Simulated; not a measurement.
## Molecular dynamics, with input and output: CH₅Al (part 1 of 3)

The run: molecular dynamics of CH₅Al. Method and program: RHF/6-31G*.

It belongs to a series of runs on one base structure; here: dynamics from the highest image of the converged band. Figures and captions count atoms from 1; the log counts them from 0 in places.

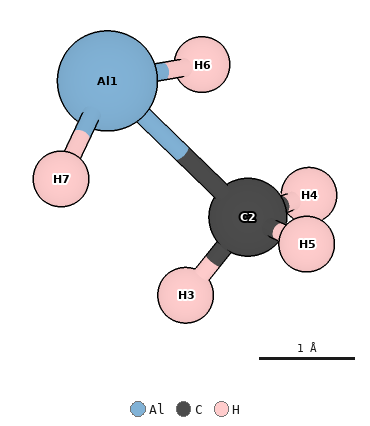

*The input geometry (ball-and-stick view, seen at a tilt; atoms are numbered from 1 in the order of the input). Sticks mark near contacts.*

Input:
```yaml
crystal:
  periodic: [false, false, false]
  atoms:
    - { symbol: Al, position_ang: [0.373814, -0.058279, -0.491973] }
    - { symbol: C, position_ang: [1.194681, -0.023824, 1.628958] }
    - { symbol: H, position_ang: [0.48069, -0.664461, 2.141179] }
    - { symbol: H, position_ang: [2.195381, -0.317063, 1.920197] }
    - { symbol: H, position_ang: [1.037874, 1.01425, 1.910476] }
    - { symbol: H, position_ang: [1.782088, -0.444303, 0.09504] }
    - { symbol: H, position_ang: [-1.044728, 0.493679, -0.087876] }
basis:
  gaussian: { orbitals: "6-31G*" }
hamiltonian:
  xc: hf
md:
  timestep: 0.5
  n_steps: 200
  ensemble: nve
  temperature: 300.0
  initial_velocities: maxwell_boltzmann
  seed: 2665
```

Command:
```bash
dft run input.yaml --threads 1 --pin off --max-ram 2048MiB --backend cpu --events-out ev --progress --plain --runs-dir out
```

What the program printed:
```
Engine: dft, aarch64-unknown-linux-gnu
Functional definition: HF
  exchange = exact_x
  correlation = 0
503 factors; integrals over basis functions are off by at most 4.8e-4 eV
mean field evaluation 1: about -7685.5897 eV, gradient 2.4e1 eV
mean field evaluation 2: about -7685.5921 eV, gradient 2.4e1 eV
mean field evaluation 4: about -7687.5611 eV, gradient 2.2e0 eV
mean field evaluation 8: about -7687.5992 eV, gradient 1.7e-4 eV
mean field -7687.59917072 eV, -282.5140586823 hartree, gradient 1.0e-5 eV, S^2 0.000000; 0 other end points of the search recorded, 0 dependent functions left out
the calculation of the forces begins
reference -7687.59917072 eV, -282.5140586823 hartree; 12, 12 occupied and 32, 32 virtual orbitals, 503 factors
md step     0: t =     0.00 fs  T =   300.0 K  F+E_penalty+E_count = -7687.59917072 eV  E_kin = 0.193890 eV  conserved = -7687.40528073 eV  (27 SCF iters)
these checks for a lower state are left out or cut short: starts, cluster_reference, orbital_swaps, neighbouring_geometries, increment
503 factors; integrals over basis functions are off by at most 4.8e-4 eV
mean field evaluation 16: about -7687.5888 eV, gradient 5.1e-5 eV
mean field -7687.58875835 eV, -282.5136760347 hartree, gradient 5.1e-5 eV, S^2 0.000000; 0 other end points of the search recorded, 0 dependent functions left out
the calculation of the forces begins
reference -7687.58875835 eV, -282.5136760347 hartree; 12, 12 occupied and 32, 32 virtual orbitals, 503 factors
md step     1: t =     0.50 fs  T =   284.1 K  F+E_penalty+E_count = -7687.58875835 eV  E_kin = 0.183589 eV  conserved = -7687.40516904 eV  (24 SCF iters)
[... from here on the SCF iterations and repeated set-up lines of each step are left out, up to the last step ...]
md step     2: t =     1.00 fs  T =   241.1 K  F+E_penalty+E_count = -7687.56039762 eV  E_kin = 0.155811 eV  conserved = -7687.40458669 eV  (25 SCF iters)
md step     3: t =     1.50 fs  T =   185.5 K  F+E_penalty+E_count = -7687.52357202 eV  E_kin = 0.119861 eV  conserved = -7687.40371056 eV  (25 SCF iters)
md step     4: t =     2.00 fs  T =   137.9 K  F+E_penalty+E_count = -7687.49203090 eV  E_kin = 0.089103 eV  conserved = -7687.40292815 eV  (25 SCF iters)
md step     5: t =     2.50 fs  T =   116.4 K  F+E_penalty+E_count = -7687.47787077 eV  E_kin = 0.075239 eV  conserved = -7687.40263197 eV  (24 SCF iters)
md step     6: t =     3.00 fs  T =   128.0 K  F+E_penalty+E_count = -7687.48568369 eV  E_kin = 0.082736 eV  conserved = -7687.40294818 eV  (25 SCF iters)
md step     7: t =     3.50 fs  T =   165.6 K  F+E_penalty+E_count = -7687.51068480 eV  E_kin = 0.107039 eV  conserved = -7687.40364573 eV  (25 SCF iters)
md step     8: t =     4.00 fs  T =   213.2 K  F+E_penalty+E_count = -7687.54211610 eV  E_kin = 0.137801 eV  conserved = -7687.40431557 eV  (24 SCF iters)
md step     9: t =     4.50 fs  T =   254.9 K  F+E_penalty+E_count = -7687.56938236 eV  E_kin = 0.164744 eV  conserved = -7687.40463820 eV  (24 SCF iters)
md step    10: t =     5.00 fs  T =   282.4 K  F+E_penalty+E_count = -7687.58702059 eV  E_kin = 0.182503 eV  conserved = -7687.40451757 eV  (24 SCF iters)
md step    11: t =     5.50 fs  T =   297.6 K  F+E_penalty+E_count = -7687.59640607 eV  E_kin = 0.192366 eV  conserved = -7687.40404040 eV  (24 SCF iters)
md step    12: t =     6.00 fs  T =   311.4 K  F+E_penalty+E_count = -7687.60462499 eV  E_kin = 0.201260 eV  conserved = -7687.40336469 eV  (24 SCF iters)
md step    13: t =     6.50 fs  T =   339.6 K  F+E_penalty+E_count = -7687.62211380 eV  E_kin = 0.219481 eV  conserved = -7687.40263280 eV  (24 SCF iters)
md step    14: t =     7.00 fs  T =   399.9 K  F+E_penalty+E_count = -7687.66041371 eV  E_kin = 0.258474 eV  conserved = -7687.40193942 eV  (24 SCF iters)
md step    15: t =     7.50 fs  T =   509.5 K  F+E_penalty+E_count = -7687.73061306 eV  E_kin = 0.329271 eV  conserved = -7687.40134195 eV  (23 SCF iters)
md step    16: t =     8.00 fs  T =   683.1 K  F+E_penalty+E_count = -7687.84240210 eV  E_kin = 0.441506 eV  conserved = -7687.40089572 eV  (23 SCF iters)
md step    17: t =     8.50 fs  T =   932.3 K  F+E_penalty+E_count = -7688.00326723 eV  E_kin = 0.602558 eV  conserved = -7687.40070914 eV  (23 SCF iters)
md step    18: t =     9.00 fs  T =  1262.6 K  F+E_penalty+E_count = -7688.21704963 eV  E_kin = 0.816031 eV  conserved = -7687.40101848 eV  (23 SCF iters)
md step    19: t =     9.50 fs  T =  1668.7 K  F+E_penalty+E_count = -7688.48078509 eV  E_kin = 1.078503 eV  conserved = -7687.40228166 eV  (22 SCF iters)
md step    20: t =    10.00 fs  T =  2124.8 K  F+E_penalty+E_count = -7688.77850492 eV  E_kin = 1.373247 eV  conserved = -7687.40525791 eV  (22 SCF iters)
md step    21: t =    10.50 fs  T =  2568.5 K  F+E_penalty+E_count = -7689.07098491 eV  E_kin = 1.660001 eV  conserved = -7687.41098394 eV  (22 SCF iters)
md step    22: t =    11.00 fs  T =  2881.6 K  F+E_penalty+E_count = -7689.28262201 eV  E_kin = 1.862384 eV  conserved = -7687.42023835 eV  (25 SCF iters)
md step    23: t =    11.50 fs  T =  2885.8 K  F+E_penalty+E_count = -7689.29616944 eV  E_kin = 1.865112 eV  conserved = -7687.43105791 eV  (22 SCF iters)
md step    24: t =    12.00 fs  T =  2417.9 K  F+E_penalty+E_count = -7688.99568241 eV  E_kin = 1.562679 eV  conserved = -7687.43300351 eV  (21 SCF iters)
md step    25: t =    12.50 fs  T =  1576.6 K  F+E_penalty+E_count = -7688.42853329 eV  E_kin = 1.018961 eV  conserved = -7687.40957238 eV  (21 SCF iters)
md step    26: t =    13.00 fs  T =   958.7 K  F+E_penalty+E_count = -7687.99620745 eV  E_kin = 0.619577 eV  conserved = -7687.37663015 eV  (22 SCF iters)
md step    27: t =    13.50 fs  T =  1205.4 K  F+E_penalty+E_count = -7688.16539246 eV  E_kin = 0.779020 eV  conserved = -7687.38637246 eV  (22 SCF iters)
md step    28: t =    14.00 fs  T =  2137.9 K  F+E_penalty+E_count = -7688.80339830 eV  E_kin = 1.381742 eV  conserved = -7687.42165632 eV  (23 SCF iters)
md step    29: t =    14.50 fs  T =  3018.5 K  F+E_penalty+E_count = -7689.38563641 eV  E_kin = 1.950888 eV  conserved = -7687.43474814 eV  (22 SCF iters)
md step    30: t =    15.00 fs  T =  3429.0 K  F+E_penalty+E_count = -7689.64418435 eV  E_kin = 2.216134 eV  conserved = -7687.42805031 eV  (22 SCF iters)
md step    31: t =    15.50 fs  T =  3397.7 K  F+E_penalty+E_count = -7689.61371272 eV  E_kin = 2.195934 eV  conserved = -7687.41777921 eV  (23 SCF iters)
md step    32: t =    16.00 fs  T =  3104.2 K  F+E_penalty+E_count = -7689.41648534 eV  E_kin = 2.006240 eV  conserved = -7687.41024563 eV  (23 SCF iters)
md step    33: t =    16.50 fs  T =  2705.2 K  F+E_penalty+E_count = -7689.15405669 eV  E_kin = 1.748342 eV  conserved = -7687.40571420 eV  (23 SCF iters)
md step    34: t =    17.00 fs  T =  2302.5 K  F+E_penalty+E_count = -7688.89124523 eV  E_kin = 1.488075 eV  conserved = -7687.40317044 eV  (23 SCF iters)
md step    35: t =    17.50 fs  T =  1956.0 K  F+E_penalty+E_count = -7688.66596320 eV  E_kin = 1.264165 eV  conserved = -7687.40179855 eV  (23 SCF iters)
md step    36: t =    18.00 fs  T =  1699.2 K  F+E_penalty+E_count = -7688.49935566 eV  E_kin = 1.098225 eV  conserved = -7687.40113061 eV  (22 SCF iters)
md step    37: t =    18.50 fs  T =  1548.9 K  F+E_penalty+E_count = -7688.40199421 eV  E_kin = 1.001064 eV  conserved = -7687.40093014 eV  (23 SCF iters)
md step    38: t =    19.00 fs  T =  1510.2 K  F+E_penalty+E_count = -7688.37712076 eV  E_kin = 0.976039 eV  conserved = -7687.40108133 eV  (23 SCF iters)
md step    39: t =    19.50 fs  T =  1579.5 K  F+E_penalty+E_count = -7688.42234277 eV  E_kin = 1.020828 eV  conserved = -7687.40151439 eV  (22 SCF iters)
md step    40: t =    20.00 fs  T =  1746.3 K  F+E_penalty+E_count = -7688.53079413 eV  E_kin = 1.128637 eV  conserved = -7687.40215698 eV  (22 SCF iters)
md step    41: t =    20.50 fs  T =  1995.3 K  F+E_penalty+E_count = -7688.69244188 eV  E_kin = 1.289533 eV  conserved = -7687.40290881 eV  (22 SCF iters)
md step    42: t =    21.00 fs  T =  2308.8 K  F+E_penalty+E_count = -7688.89585952 eV  E_kin = 1.492196 eV  conserved = -7687.40366372 eV  (22 SCF iters)
md step    43: t =    21.50 fs  T =  2670.0 K  F+E_penalty+E_count = -7689.13004679 eV  E_kin = 1.725617 eV  conserved = -7687.40442972 eV  (22 SCF iters)
md step    44: t =    22.00 fs  T =  3061.8 K  F+E_penalty+E_count = -7689.38444331 eV  E_kin = 1.978856 eV  conserved = -7687.40558718 eV  (21 SCF iters)
md step    45: t =    22.50 fs  T =  3458.5 K  F+E_penalty+E_count = -7689.64346246 eV  E_kin = 2.235260 eV  conserved = -7687.40820244 eV  (27 SCF iters)
md step    46: t =    23.00 fs  T =  3802.8 K  F+E_penalty+E_count = -7689.87169257 eV  E_kin = 2.457718 eV  conserved = -7687.41397441 eV  (20 SCF iters)
md step    47: t =    23.50 fs  T =  3975.0 K  F+E_penalty+E_count = -7689.99272387 eV  E_kin = 2.569063 eV  conserved = -7687.42366044 eV  (20 SCF iters)
md step    48: t =    24.00 fs  T =  3800.6 K  F+E_penalty+E_count = -7689.88850059 eV  E_kin = 2.456321 eV  conserved = -7687.43217932 eV  (21 SCF iters)
md step    49: t =    24.50 fs  T =  3195.1 K  F+E_penalty+E_count = -7689.48877482 eV  E_kin = 2.064964 eV  conserved = -7687.42381060 eV  (21 SCF iters)
md step    50: t =    25.00 fs  T =  2464.6 K  F+E_penalty+E_count = -7688.98465797 eV  E_kin = 1.592884 eV  conserved = -7687.39177372 eV  (21 SCF iters)
md step    51: t =    25.50 fs  T =  2280.8 K  F+E_penalty+E_count = -7688.85189183 eV  E_kin = 1.474063 eV  conserved = -7687.37782833 eV  (22 SCF iters)
md step    52: t =    26.00 fs  T =  2893.3 K  F+E_penalty+E_count = -7689.27700313 eV  E_kin = 1.869910 eV  conserved = -7687.40709273 eV  (21 SCF iters)
md step    53: t =    26.50 fs  T =  3748.0 K  F+E_penalty+E_count = -7689.85431653 eV  E_kin = 2.422310 eV  conserved = -7687.43200690 eV  (21 SCF iters)
md step    54: t =    27.00 fs  T =  4248.5 K  F+E_penalty+E_count = -7690.17733560 eV  E_kin = 2.745801 eV  conserved = -7687.43153432 eV  (22 SCF iters)
md step    55: t =    27.50 fs  T =  4273.8 K  F+E_penalty+E_count = -7690.18298285 eV  E_kin = 2.762132 eV  conserved = -7687.42085132 eV  (22 SCF iters)
md step    56: t =    28.00 fs  T =  3986.1 K  F+E_penalty+E_count = -7689.98765937 eV  E_kin = 2.576230 eV  conserved = -7687.41142961 eV  (22 SCF iters)
md step    57: t =    28.50 fs  T =  3573.3 K  F+E_penalty+E_count = -7689.71509754 eV  E_kin = 2.309393 eV  conserved = -7687.40570475 eV  (22 SCF iters)
md step    58: t =    29.00 fs  T =  3160.9 K  F+E_penalty+E_count = -7689.44571714 eV  E_kin = 2.042879 eV  conserved = -7687.40283803 eV  (22 SCF iters)
md step    59: t =    29.50 fs  T =  2815.4 K  F+E_penalty+E_count = -7689.22127728 eV  E_kin = 1.819611 eV  conserved = -7687.40166676 eV  (21 SCF iters)
md step    60: t =    30.00 fs  T =  2565.2 K  F+E_penalty+E_count = -7689.05924537 eV  E_kin = 1.657868 eV  conserved = -7687.40137721 eV  (22 SCF iters)
md step    61: t =    30.50 fs  T =  2417.7 K  F+E_penalty+E_count = -7688.96402027 eV  E_kin = 1.562543 eV  conserved = -7687.40147736 eV  (22 SCF iters)
md step    62: t =    31.00 fs  T =  2371.1 K  F+E_penalty+E_count = -7688.93408567 eV  E_kin = 1.532413 eV  conserved = -7687.40167274 eV  (22 SCF iters)
md step    63: t =    31.50 fs  T =  2420.9 K  F+E_penalty+E_count = -7688.96643437 eV  E_kin = 1.564643 eV  conserved = -7687.40179178 eV  (23 SCF iters)
md step    64: t =    32.00 fs  T =  2564.4 K  F+E_penalty+E_count = -7689.05917004 eV  E_kin = 1.657391 eV  conserved = -7687.40177860 eV  (21 SCF iters)
md step    65: t =    32.50 fs  T =  2801.5 K  F+E_penalty+E_count = -7689.21232563 eV  E_kin = 1.810591 eV  conserved = -7687.40173431 eV  (22 SCF iters)
md step    66: t =    33.00 fs  T =  3132.2 K  F+E_penalty+E_count = -7689.42629832 eV  E_kin = 2.024321 eV  conserved = -7687.40197733 eV  (21 SCF iters)
md step    67: t =    33.50 fs  T =  3549.4 K  F+E_penalty+E_count = -7689.69708195 eV  E_kin = 2.293976 eV  conserved = -7687.40310638 eV  (21 SCF iters)
md step    68: t =    34.00 fs  T =  4025.2 K  F+E_penalty+E_count = -7690.00757187 eV  E_kin = 2.601512 eV  conserved = -7687.40606016 eV  (21 SCF iters)
md step    69: t =    34.50 fs  T =  4490.9 K  F+E_penalty+E_count = -7690.31455529 eV  E_kin = 2.902454 eV  conserved = -7687.41210161 eV  (21 SCF iters)
md step    70: t =    35.00 fs  T =  4813.3 K  F+E_penalty+E_count = -7690.53302408 eV  E_kin = 3.110830 eV  conserved = -7687.42219402 eV  (20 SCF iters)
md step    71: t =    35.50 fs  T =  4791.1 K  F+E_penalty+E_count = -7690.53047625 eV  E_kin = 3.096478 eV  conserved = -7687.43399808 eV  (23 SCF iters)
md step    72: t =    36.00 fs  T =  4245.6 K  F+E_penalty+E_count = -7690.17908306 eV  E_kin = 2.743902 eV  conserved = -7687.43518124 eV  (21 SCF iters)
md step    73: t =    36.50 fs  T =  3307.9 K  F+E_penalty+E_count = -7689.54554399 eV  E_kin = 2.137906 eV  conserved = -7687.40763803 eV  (20 SCF iters)
md step    74: t =    37.00 fs  T =  2658.4 K  F+E_penalty+E_count = -7689.09166982 eV  E_kin = 1.718097 eV  conserved = -7687.37357298 eV  (21 SCF iters)
md step    75: t =    37.50 fs  T =  2947.8 K  F+E_penalty+E_count = -7689.29459757 eV  E_kin = 1.905191 eV  conserved = -7687.38940674 eV  (21 SCF iters)
md step    76: t =    38.00 fs  T =  3888.0 K  F+E_penalty+E_count = -7689.93937061 eV  E_kin = 2.512788 eV  conserved = -7687.42658296 eV  (21 SCF iters)
md step    77: t =    38.50 fs  T =  4685.1 K  F+E_penalty+E_count = -7690.46448324 eV  E_kin = 3.027956 eV  conserved = -7687.43652700 eV  (21 SCF iters)
md step    78: t =    39.00 fs  T =  4967.7 K  F+E_penalty+E_count = -7690.63785566 eV  E_kin = 3.210622 eV  conserved = -7687.42723349 eV  (20 SCF iters)
md step    79: t =    39.50 fs  T =  4820.4 K  F+E_penalty+E_count = -7690.53153393 eV  E_kin = 3.115445 eV  conserved = -7687.41608854 eV  (21 SCF iters)
md step    80: t =    40.00 fs  T =  4446.3 K  F+E_penalty+E_count = -7690.28238817 eV  E_kin = 2.873651 eV  conserved = -7687.40873733 eV  (21 SCF iters)
md step    81: t =    40.50 fs  T =  4000.4 K  F+E_penalty+E_count = -7689.99031037 eV  E_kin = 2.585471 eV  conserved = -7687.40483961 eV  (21 SCF iters)
md step    82: t =    41.00 fs  T =  3570.9 K  F+E_penalty+E_count = -7689.71089493 eV  E_kin = 2.307896 eV  conserved = -7687.40299894 eV  (21 SCF iters)
md step    83: t =    41.50 fs  T =  3201.5 K  F+E_penalty+E_count = -7689.47130566 eV  E_kin = 2.069142 eV  conserved = -7687.40216350 eV  (22 SCF iters)
md step    84: t =    42.00 fs  T =  2912.9 K  F+E_penalty+E_count = -7689.28434239 eV  E_kin = 1.882614 eV  conserved = -7687.40172791 eV  (21 SCF iters)
md step    85: t =    42.50 fs  T =  2716.4 K  F+E_penalty+E_count = -7689.15700527 eV  E_kin = 1.755614 eV  conserved = -7687.40139109 eV  (21 SCF iters)
md step    86: t =    43.00 fs  T =  2620.8 K  F+E_penalty+E_count = -7689.09485737 eV  E_kin = 1.693818 eV  conserved = -7687.40103939 eV  (22 SCF iters)
md step    87: t =    43.50 fs  T =  2634.9 K  F+E_penalty+E_count = -7689.10363182 eV  E_kin = 1.702939 eV  conserved = -7687.40069309 eV  (22 SCF iters)
md step    88: t =    44.00 fs  T =  2767.0 K  F+E_penalty+E_count = -7689.18881436 eV  E_kin = 1.788325 eV  conserved = -7687.40048898 eV  (21 SCF iters)
md step    89: t =    44.50 fs  T =  3021.6 K  F+E_penalty+E_count = -7689.35349276 eV  E_kin = 1.952828 eV  conserved = -7687.40066441 eV  (21 SCF iters)
md step    90: t =    45.00 fs  T =  3393.5 K  F+E_penalty+E_count = -7689.59478893 eV  E_kin = 2.193247 eV  conserved = -7687.40154175 eV  (21 SCF iters)
md step    91: t =    45.50 fs  T =  3861.3 K  F+E_penalty+E_count = -7689.89916060 eV  E_kin = 2.495574 eV  conserved = -7687.40358708 eV  (21 SCF iters)
md step    92: t =    46.00 fs  T =  4376.1 K  F+E_penalty+E_count = -7690.23587699 eV  E_kin = 2.828285 eV  conserved = -7687.40759174 eV  (20 SCF iters)
md step    93: t =    46.50 fs  T =  4845.9 K  F+E_penalty+E_count = -7690.54662692 eV  E_kin = 3.131882 eV  conserved = -7687.41474499 eV  (24 SCF iters)
md step    94: t =    47.00 fs  T =  5116.0 K  F+E_penalty+E_count = -7690.73204659 eV  E_kin = 3.306446 eV  conserved = -7687.42560071 eV  (20 SCF iters)
md step    95: t =    47.50 fs  T =  4979.8 K  F+E_penalty+E_count = -7690.65423680 eV  E_kin = 3.218463 eV  conserved = -7687.43577382 eV  (20 SCF iters)
md step    96: t =    48.00 fs  T =  4315.7 K  F+E_penalty+E_count = -7690.21883676 eV  E_kin = 2.789233 eV  conserved = -7687.42960368 eV  (20 SCF iters)
md step    97: t =    48.50 fs  T =  3405.8 K  F+E_penalty+E_count = -7689.59640197 eV  E_kin = 2.201175 eV  conserved = -7687.39522668 eV  (20 SCF iters)
md step    98: t =    49.00 fs  T =  3000.9 K  F+E_penalty+E_count = -7689.31245629 eV  E_kin = 1.939488 eV  conserved = -7687.37296819 eV  (21 SCF iters)
md step    99: t =    49.50 fs  T =  3508.3 K  F+E_penalty+E_count = -7689.66894769 eV  E_kin = 2.267434 eV  conserved = -7687.40151386 eV  (21 SCF iters)
md step   100: t =    50.00 fs  T =  4399.6 K  F+E_penalty+E_count = -7690.27534497 eV  E_kin = 2.843465 eV  conserved = -7687.43188019 eV  (21 SCF iters)
md step   101: t =    50.50 fs  T =  4974.1 K  F+E_penalty+E_count = -7690.64871884 eV  E_kin = 3.214770 eV  conserved = -7687.43394908 eV  (20 SCF iters)
md step   102: t =    51.00 fs  T =  5037.5 K  F+E_penalty+E_count = -7690.67890605 eV  E_kin = 3.255753 eV  conserved = -7687.42315311 eV  (20 SCF iters)
md step   103: t =    51.50 fs  T =  4739.5 K  F+E_penalty+E_count = -7690.47618707 eV  E_kin = 3.063166 eV  conserved = -7687.41302133 eV  (20 SCF iters)
md step   104: t =    52.00 fs  T =  4278.2 K  F+E_penalty+E_count = -7690.17166253 eV  E_kin = 2.765029 eV  conserved = -7687.40663334 eV  (21 SCF iters)
md step   105: t =    52.50 fs  T =  3793.3 K  F+E_penalty+E_count = -7689.85476127 eV  E_kin = 2.451587 eV  conserved = -7687.40317436 eV  (21 SCF iters)
md step   106: t =    53.00 fs  T =  3364.7 K  F+E_penalty+E_count = -7689.57608170 eV  E_kin = 2.174633 eV  conserved = -7687.40144911 eV  (22 SCF iters)
md step   107: t =    53.50 fs  T =  3034.2 K  F+E_penalty+E_count = -7689.36166036 eV  E_kin = 1.960991 eV  conserved = -7687.40066932 eV  (21 SCF iters)
md step   108: t =    54.00 fs  T =  2820.9 K  F+E_penalty+E_count = -7689.22354465 eV  E_kin = 1.823125 eV  conserved = -7687.40041971 eV  (21 SCF iters)
```

Time and hardware: the run behind this (7 atoms in its input) took 75 s (wall time) on one thread of Arm Neoverse V1, with a peak memory of 0.076 GiB. The host was shared, and the program was a development build.
